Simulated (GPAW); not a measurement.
# 1T-CrSe2 monolayer: simulated STM images

Wanted: filled- and empty-state images of 1T-CrSe2 monolayer, with its work function.

Main program and level: GPAW 26.7.0; GPAW, PAW setups; layer in a repeated cell with vacuum, relaxation of atoms and in-plane cell, in the first sound run; inputs show where later runs differ.

## 1. The structure

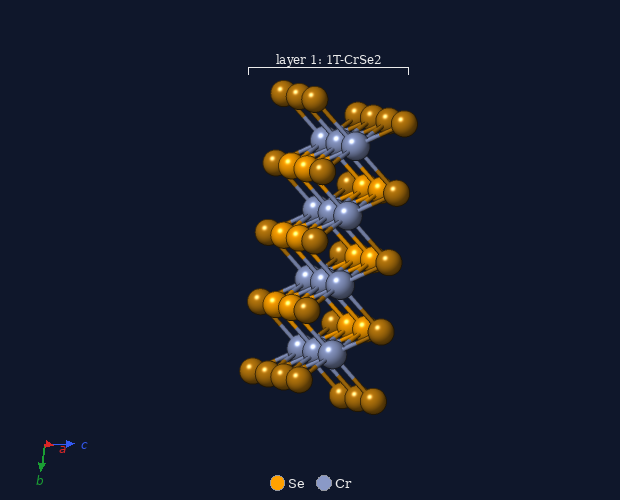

The cell as given, from the side, with the c axis across the page (selenium orange, chromium light blue). 2×3×1 cells are drawn. Some periodic images of atoms are drawn too.

The cell holds 3 atoms: 2 Se and 1 Cr. Cell: a = 3.210 Å, b = 3.210 Å, c = 19.269 Å, α = 90.0°, β = 90.0°, γ = 120.0°. Vacuum lies along c.

## 2. Relaxing the atoms

The atoms are relaxed first, since the surface dipole, and with it the work function, follows the positions of the outer layers.

File run.py:

```python
import json
import numpy as np
from ase import Atoms
from ase.filters import FrechetCellFilter
from ase.optimize import BFGS
from gpaw import GPAW, PW

slab = Atoms(
    ['Se', 'Cr', 'Se'],
    positions=[
        [1.60500, 0.92665, 8.00000],
        [0.00000, 0.00000, 9.63436],
        [-0.00000, 1.85329, 11.26873]],
    cell=[[3.21, 0.0, 0.0], [-1.605, 2.77994, 0.0], [0.0, 0.0, 19.2687]],
    pbc=[True, True, True],
    magmoms=[0.0, 3.0, 0.0])

slab.calc = GPAW(mode=PW(600), xc='PBE', kpts={'size': (12, 12, 1), 'gamma': True},
                 occupations={'name': 'fermi-dirac', 'width': 0.05}, nbands='160%',
                 convergence={'density': 1e-05}, maxiter=200,
                 symmetry={'tolerance': 1e-3}, txt='slab.txt')
result = {}
# The in-plane cell is free; stress needs a cell that repeats along all three vectors
path = []
opt = BFGS(FrechetCellFilter(slab, mask=[1, 1, 0, 0, 0, 1]), maxstep=0.2)
opt.attach(lambda: path.append((slab.get_potential_energy(), slab.positions.tolist(), slab.get_forces().tolist())))
result['relaxed'] = bool(opt.run(fmax=0.02, steps=45))
result['path'] = path
result['cell'] = slab.cell.tolist()
print('in-plane lattice', slab.cell.cellpar().round(4)[[0, 1, 5]])
energy = slab.get_potential_energy()
fermi = slab.calc.get_fermi_level()
v = slab.calc.get_electrostatic_potential().mean((0, 1)) - fermi
n = slab.calc.get_pseudo_density().mean((0, 1))
L = slab.cell[2, 2]
z = np.arange(len(v)) * L / len(v)
low, high = slab.positions[:, 2].min(), slab.positions[:, 2].max()
below, above = np.interp([low - 5.8, high + 5.8], z, v)
slopes = [np.interp(x, z, np.gradient(v, z)) for x in (low - 5.8, high + 5.8)]
eps = np.array([[slab.calc.get_eigenvalues(k, s) for k in range(len(slab.calc.get_ibz_k_points()))]
                for s in range(slab.calc.get_number_of_spins())]) - fermi
top, bottom = eps[eps < 0].max(), eps[eps > 0].min()
dipole = slab.get_dipole_moment()[2]
print(f'energy {energy:.4f} eV, Fermi level {fermi:.4f} eV, dipole {dipole:.5f} e A')
print(f'potential 5.8 A off the faces, from the Fermi level: lower {below:.4f} eV, upper {above:.4f} eV')
print(f'slope of the potential there: lower {slopes[0]:.5f}, upper {slopes[1]:.5f} eV/A')
print(f'nearest levels on the mesh: {top:.4f} and {bottom:.4f} eV')
print('magnetic moment', round(slab.get_magnetic_moment(), 3))
result.update(energy=energy, fermi=fermi, dipole=dipole, below=below, above=above, slopes=slopes, edges=[top, bottom],
              z=z.tolist(), v=v.tolist(), n=n.tolist(), positions=slab.positions.tolist(),
              forces=slab.get_forces(apply_constraint=False).tolist(), moments=slab.get_magnetic_moments().tolist())
json.dump(result, open('result.json', 'w'))
```

The run is started by

```
> OMP_NUM_THREADS=1 OPENBLAS_NUM_THREADS=1 python run.py
```

The log of the run:

```text
Step          Energy          fmax
BFGS:    0      -17.503067        1.044798
BFGS:    1      -17.533725        0.934067
BFGS:    2      -17.686934        0.632242
BFGS:    3      -17.700041        0.601320
BFGS:    4      -17.748520        0.247877
BFGS:    5      -17.755537        0.082355
BFGS:    6      -17.756047        0.006848
in-plane lattice [  3.4506   3.4506 120.    ]
energy -17.7457 eV, Fermi level -1.9403 eV, dipole 0.00052 e A
potential 5.8 A off the faces, from the Fermi level: lower 5.5571 eV, upper 5.5560 eV
slope of the potential there: lower 0.00021, upper 0.00029 eV/A
nearest levels on the mesh: -0.0055 and 0.0034 eV
magnetic moment 2.162
```

Elapsed: 9.2 min, on 1 thread of Arm Neoverse V1, shared host; peak memory 0.44 GiB.

This step gave:

| Property | Result |
| --- | --- |
| dipole along the normal | 5.21e-4 e·Å |
| levels nearest the Fermi level on the mesh | -0.005548, 0.003428 eV from the Fermi level |
| site moments | -0.1379, 2.402, -0.1379 μB |
| sum of the site moments | 2.127 μB |

Electrostatic potential energy of an electron (without an applied field's), less the Fermi level, planar mean against z:

| z (Å) | electrostatic potential energy of an electron (without an applied field's), less the Fermi level, planar mean (eV) |
| --- | --- |
| 0 | 5.56 |
| 1 | 5.56 |
| 2 | 5.56 |
| 3 | 5.56 |
| 4 | 5.56 |
| 5 | 5.55 |
| 6 | 5.47 |
| 7 | 3.87 |
| 8 | -16.3 |
| 9 | -4.56 |
| 10 | -7.55 |
| 11 | -16.9 |
| 12 | 1.81 |
| 13 | 5.37 |
| 14 | 5.55 |
| 15 | 5.55 |
| 16 | 5.56 |
| 17 | 5.56 |
| 18 | 5.56 |
| 19 | 5.56 |

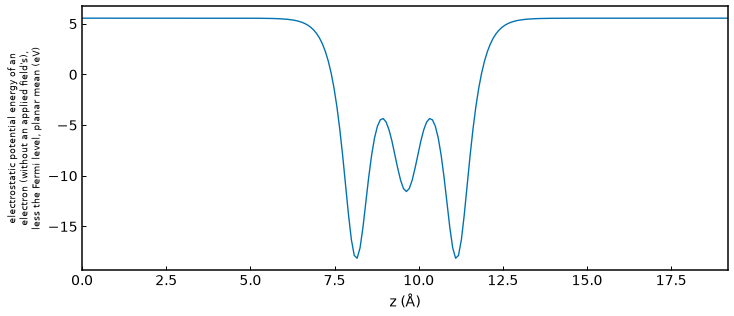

Electrostatic potential energy of an electron (without an applied field's), less the Fermi level, planar mean, plotted against z.

The pseudo valence density, planar mean oscillates, so the rows of the table below give means over windows of 0.95 Å about each position, cut where the curve ends. Its maxima inside the range that stand out by 2 % of the span (Å: e/Å³): 7.74: 0.355, 8.60: 0.425, 9.63: 0.488, 10.67: 0.425, 11.53: 0.355. Its minima: 8.09: 0.202, 9.12: 0.364, 10.15: 0.364, 11.18: 0.202.

Table of pseudo valence density, planar mean by z; means over each step:

| z (Å) | pseudo valence density, planar mean (e/Å³) |
| --- | --- |
| 4.27 | 3.7e-5 |
| 5.22 | 5.8e-4 |
| 6.17 | 0.0101 |
| 7.12 | 0.139 |
| 8.07 | 0.305 |
| 9.02 | 0.398 |
| 9.97 | 0.416 |
| 10.92 | 0.327 |
| 11.87 | 0.219 |
| 12.82 | 0.0226 |
| 13.77 | 0.00130 |
| 14.72 | 7.9e-5 |
| 15.67 | 5.2e-6 |

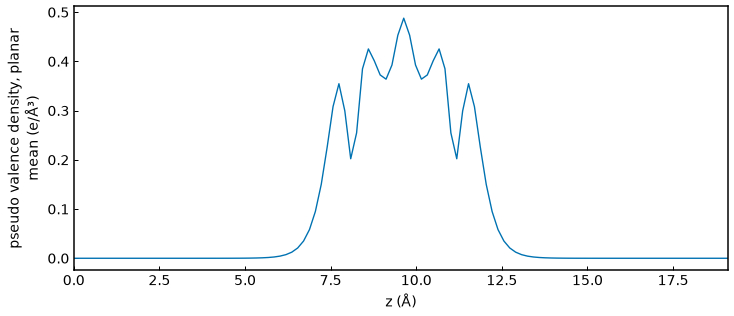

Pseudo valence density, planar mean, plotted against z.

Site moment by atom:

| atom | site moment (μB) |
| --- | --- |
| Se1 | -0.14 |
| Cr2 | 2.40 |
| Se3 | -0.14 |

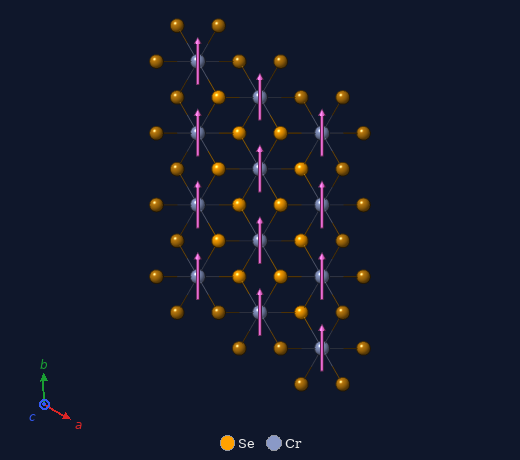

Site moment as arrows, the longest 2.40 μB. Up and down stand for the sign. Arrows give size and sign along the axis of quantisation, drawn up and down the page. 2×3×1 cells are drawn. Some periodic images of atoms are drawn too.

The relaxation lowered the energy of the cell by 0.254 eV (energies extrapolated to zero smearing; the optimiser's log prints free energies). The largest force left on a free atom is 0.0031 eV/Å.

## 3. The slab's potential

With the geometry fixed, the planar mean of the potential gives the vacuum level on each side.

This step: GPAW, PAW setups; slab in vacuum (GPAW 26.7.0).

The cell differs from the one that the last finished run ended in (c 19.269 → 18.993 Å).

File run.py:

```python
import json
import numpy as np
from ase import Atoms
from ase.dft.stm import STM
from gpaw import GPAW, PW

slab = Atoms(
    ['Se', 'Cr', 'Se'],
    positions=[
        [1.72529, 0.99610, 8.00000],
        [-0.00000, -0.00000, 9.49638],
        [-0.00000, 1.99219, 10.99277]],
    cell=[[3.45058, -0.0, 0.0], [-1.72529, 2.98829, 0.0], [0.0, 0.0, 18.9928]],
    pbc=[True, True, False],
    magmoms=[0.0, 3.0, 0.0])

slab.calc = GPAW(mode=PW(400), xc='PBE', kpts={'size': (12, 12, 1), 'gamma': True},
                 occupations={'name': 'fermi-dirac', 'width': 0.05}, nbands='160%',
                 convergence={'density': 1e-05}, maxiter=200,
                 poissonsolver={'dipolelayer': 'xy'},
                 symmetry={'tolerance': 1e-3}, txt='slab.txt')
result = {}
energy = slab.get_potential_energy()
fermi = slab.calc.get_fermi_level()
v = slab.calc.get_electrostatic_potential().mean((0, 1)) - fermi
n = slab.calc.get_pseudo_density().mean((0, 1))
L = slab.cell[2, 2]
z = np.arange(len(v)) * L / len(v)
low, high = slab.positions[:, 2].min(), slab.positions[:, 2].max()
below, above = np.interp([low - 5.8, high + 5.8], z, v)
slopes = [np.interp(x, z, np.gradient(v, z)) for x in (low - 5.8, high + 5.8)]
eps = np.array([[slab.calc.get_eigenvalues(k, s) for k in range(len(slab.calc.get_ibz_k_points()))]
                for s in range(slab.calc.get_number_of_spins())]) - fermi
top, bottom = eps[eps < 0].max(), eps[eps > 0].min()
dipole = slab.get_dipole_moment()[2]
print(f'energy {energy:.4f} eV, Fermi level {fermi:.4f} eV, dipole {dipole:.5f} e A')
print(f'potential 5.8 A off the faces, from the Fermi level: lower {below:.4f} eV, upper {above:.4f} eV')
print(f'slope of the potential there: lower {slopes[0]:.5f}, upper {slopes[1]:.5f} eV/A')
print(f'nearest levels on the mesh: {top:.4f} and {bottom:.4f} eV')
print('magnetic moment', round(slab.get_magnetic_moment(), 3))
result.update(energy=energy, fermi=fermi, dipole=dipole, below=below, above=above, slopes=slopes, edges=[top, bottom],
              z=z.tolist(), v=v.tolist(), n=n.tolist(), positions=slab.positions.tolist(),
              forces=slab.get_forces(apply_constraint=False).tolist(), moments=slab.get_magnetic_moments().tolist())

# Images need the states of the whole zone, up to time reversal
slab.calc = slab.calc.fixed_density(symmetry={'point_group': False}, txt='states.txt', nbands='280%',
                                    convergence={'bands': 'CBM+2.3'})
stm = STM(slab)
result['stm'] = []
for bias in [-1.5, 2.0]:
    height = high + 4.0
    current = stm.get_averaged_current(bias, height)
    x, y, h = stm.scan(bias, current)
    i, f = divmod(height / L * stm.ldos.shape[2], 1)
    I = abs((1 - f) * stm.ldos[:, :, int(i)] + f * stm.ldos[:, :, int(i) + 1])
    print(f'bias {bias} V: mean current at 4.0 A {current:.4e}, corrugation {np.ptp(h):.4f} A')
    result['stm'].append(dict(bias=bias, current=current, h=(h - high).tolist(), I=I.tolist()))
json.dump(result, open('result.json', 'w'))
```

The log of the run:

```text
energy -17.6930 eV, Fermi level -1.8869 eV, dipole -0.00008 e A
potential 5.8 A off the faces, from the Fermi level: lower 5.5533 eV, upper 5.5589 eV
slope of the potential there: lower -0.00006, upper 0.00006 eV/A
nearest levels on the mesh: -0.0074 and 0.0041 eV
magnetic moment 2.161
bias -1.5 V: mean current at 4.0 A 1.1822e-05, corrugation 0.1772 A
bias 2.0 V: mean current at 4.0 A 1.7943e-05, corrugation 0.0805 A
```

Run time: 4.1 min. Hardware: 1 thread; peak memory 0.57 GiB.

Numbers from this step:

```yaml
dipole_along_the_normal: -7.53e-5 e·Å
levels_nearest_the_fermi_level_on_the_mesh: -0.007403, 0.004127 eV from the Fermi level
upper_work_function: 5.559 eV
lower_work_function: 5.553 eV
site_moments: -0.1379, 2.400, -0.1379 μB
corrugation_minus_1p5: 0.1772 Å
corrugation_2: 0.08051 Å
sum_of_the_site_moments: 2.124 μB
```

Electrostatic potential energy of an electron (without an applied field's), less the Fermi level, planar mean against z:

| z (Å) | electrostatic potential energy of an electron (without an applied field's), less the Fermi level, planar mean (eV) |
| --- | --- |
| 0 | 5.56 |
| 1 | 5.55 |
| 2 | 5.55 |
| 3 | 5.55 |
| 4 | 5.55 |
| 5 | 5.55 |
| 6 | 5.43 |
| 7 | 3.00 |
| 8 | -18.0 |
| 9 | -5.73 |
| 10 | -5.64 |
| 11 | -18.0 |
| 12 | 3.06 |
| 13 | 5.43 |
| 14 | 5.55 |
| 15 | 5.56 |
| 16 | 5.56 |
| 17 | 5.56 |
| 18 | 5.56 |

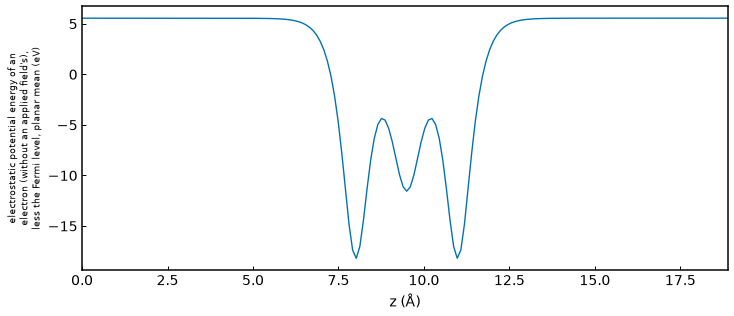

Electrostatic potential energy of an electron (without an applied field's), less the Fermi level, planar mean against z.

The pseudo valence density, planar mean oscillates, so the rows of the table below give means over windows of 1 Å about each position, cut where the curve ends. Its maxima inside the range that stand out by 2 % of the span (Å: e/Å³): 7.6: 0.355, 8.4: 0.426, 9.5: 0.488, 10.6: 0.426, 11.4: 0.355. Its minima: 8.0: 0.201, 8.9: 0.367, 10.1: 0.367, 11.0: 0.201.

Table of pseudo valence density, planar mean by z; means over each step:

| z (Å) | pseudo valence density, planar mean (e/Å³) |
| --- | --- |
| 4 | 2.6e-5 |
| 5 | 4.7e-4 |
| 6 | 0.00945 |
| 7 | 0.146 |
| 8 | 0.312 |
| 9 | 0.407 |
| 10 | 0.407 |
| 11 | 0.311 |
| 12 | 0.144 |
| 13 | 0.00929 |
| 14 | 4.5e-4 |
| 15 | 2.5e-5 |

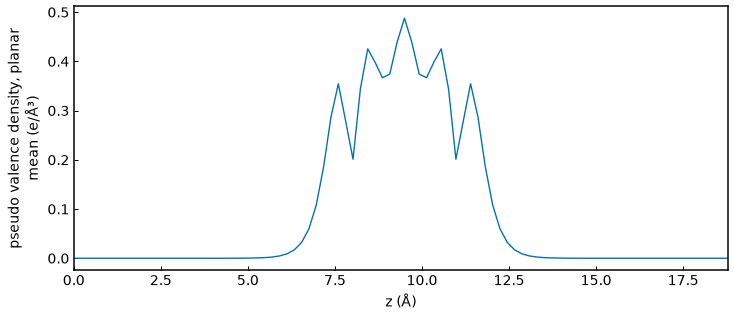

Pseudo valence density, planar mean against z.

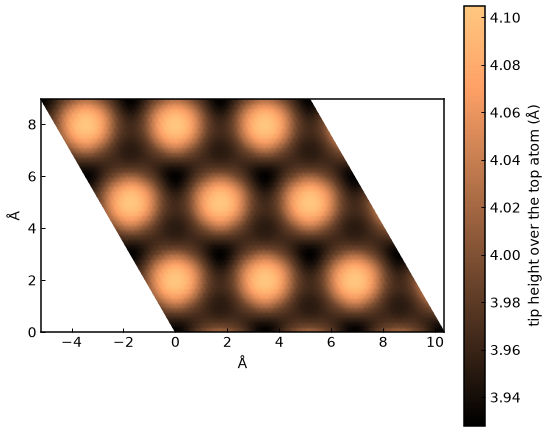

Tip height over the top atom over a1 and a2. Sample bias -1.5 V, constant current at the mean current 4.0 Å over the top atom. The cell is repeated, with its origin at the lower left corner.

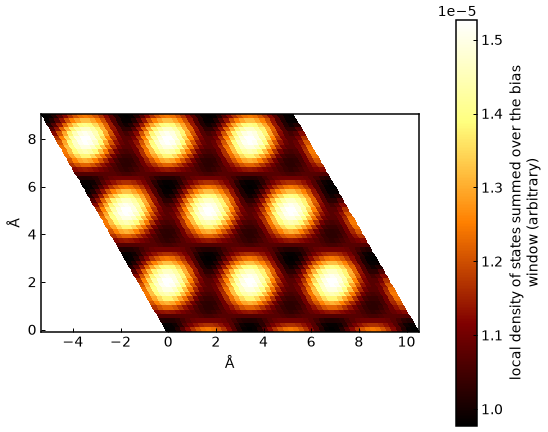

Local density of states summed over the bias window over a1 and a2. Sample bias -1.5 V, constant height 4.0 Å over the top atom. The cell is repeated, with its origin at the lower left corner.

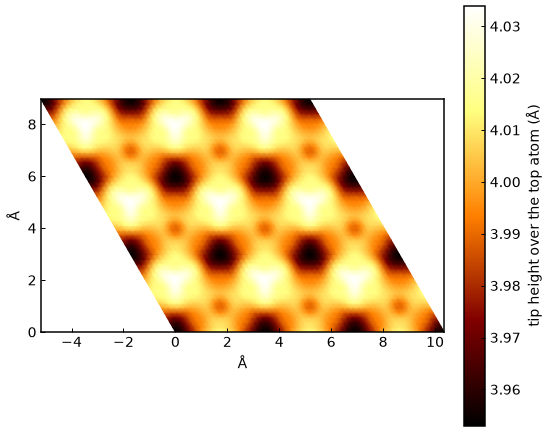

Tip height over the top atom over a1 and a2. Sample bias 2 V, constant current at the mean current 4.0 Å over the top atom. The cell is repeated, with its origin at the lower left corner.

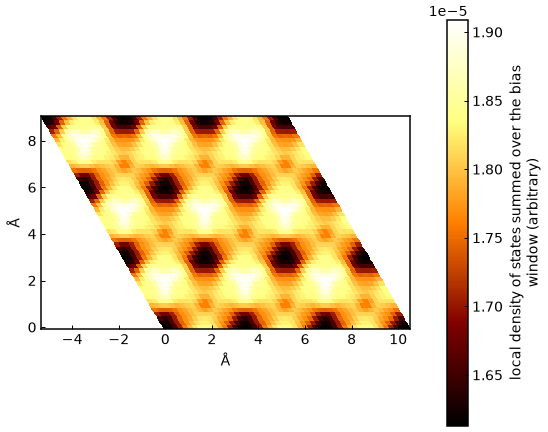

Local density of states summed over the bias window over a1 and a2. Sample bias 2 V, constant height 4.0 Å over the top atom. The cell is repeated, with its origin at the lower left corner.

The potential is flat to 5.8e-5 eV/Å where it is read, so the vacuum is wide enough.

## 4. A changed run

One more run, with changed settings.

Changes to run.py since step 3:

```diff
@@ -3,4 +3,3 @@
 from ase import Atoms
-from ase.dft.stm import STM
-from gpaw import GPAW, PW
+from gpaw import GPAW
 
@@ -16,5 +15,5 @@
 
-slab.calc = GPAW(mode=PW(400), xc='PBE', kpts={'size': (12, 12, 1), 'gamma': True},
+slab.calc = GPAW(mode='fd', h=0.4, xc='PBE', kpts={'size': (12, 12, 1), 'gamma': True},
                  occupations={'name': 'fermi-dirac', 'width': 0.05}, nbands='160%',
-                 convergence={'density': 1e-05}, maxiter=200,
+                 convergence={'density': 1e-05}, maxiter=100,
                  poissonsolver={'dipolelayer': 'xy'},
@@ -43,16 +42,2 @@
               forces=slab.get_forces(apply_constraint=False).tolist(), moments=slab.get_magnetic_moments().tolist())
-
-# Images need the states of the whole zone, up to time reversal
-slab.calc = slab.calc.fixed_density(symmetry={'point_group': False}, txt='states.txt', nbands='280%',
-                                    convergence={'bands': 'CBM+2.3'})
-stm = STM(slab)
-result['stm'] = []
-for bias in [-1.5, 2.0]:
-    height = high + 4.0
-    current = stm.get_averaged_current(bias, height)
-    x, y, h = stm.scan(bias, current)
-    i, f = divmod(height / L * stm.ldos.shape[2], 1)
-    I = abs((1 - f) * stm.ldos[:, :, int(i)] + f * stm.ldos[:, :, int(i) + 1])
-    print(f'bias {bias} V: mean current at 4.0 A {current:.4e}, corrugation {np.ptp(h):.4f} A')
-    result['stm'].append(dict(bias=bias, current=current, h=(h - high).tolist(), I=I.tolist()))
 json.dump(result, open('result.json', 'w'))
```

The log of the run:

```text
energy -131.7929 eV, Fermi level -5.1609 eV, dipole -0.00053 e A
potential 5.8 A off the faces, from the Fermi level: lower 5.1563 eV, upper 5.1656 eV
slope of the potential there: lower -0.00001, upper 0.00001 eV/A
nearest levels on the mesh: -0.0044 and 0.0023 eV
magnetic moment 0.0
```

Run time: 50 s. Hardware: 1 thread; peak memory 0.16 GiB.

The run finished. A setting was moved off its sound value on purpose, so it serves as a test and not as the result.

The fault put into the input: a grid far too coarse (mode = "fd" and h = 0.4).

Side by side:

| quantity | this run | sound run | difference |
| --- | --- | --- | --- |
| upper work function (eV) | 5.1656 | 5.5589 | -0.393 |
| lower work function (eV) | 5.1563 | 5.5533 | -0.397 |
| sum of the site moments (μB) | 1.605e-5 | 2.1243 | -2.12 |

One result that differs is the sum of the site moments, 1.6e-5 μB against 2.12 μB.

## 5. Outcome

```yaml
work_function_upper_and_lower_face: 5.559 and 5.553 eV
dipole_along_the_normal: -7.5e-5 e Å, near the numerical noise
corrugation_at_minus_1p5_v: 0.177 Å
corrugation_at_2_v: 0.0805 Å
```

In words: The corrugation at constant current is largest at -1.5 V, where the tip height varies by 0.18 Å over the cell. Negative sample bias images filled states, positive bias empty ones. The images are of Tersoff-Hamann type: an s-wave tip, no tip-sample forces, heights closer than in a microscope. The starting lattice was a guess from atomic radii; the relaxation moved it by 7 %. One magnetic start was tried; another order may lie lower. The layer's cell and atoms come from the relaxation; spin-orbit coupling and temperature are left out.

[Logs are printed without paths, hosts, clocks, repeated set-up lines and the standing remarks that a program may print on its own settings, such as how far it seeks lower states.]

[Hosts, paths, dates, database ids (printed as entryN), source tags and the programs' standing remarks are cut or masked in the printed files.]
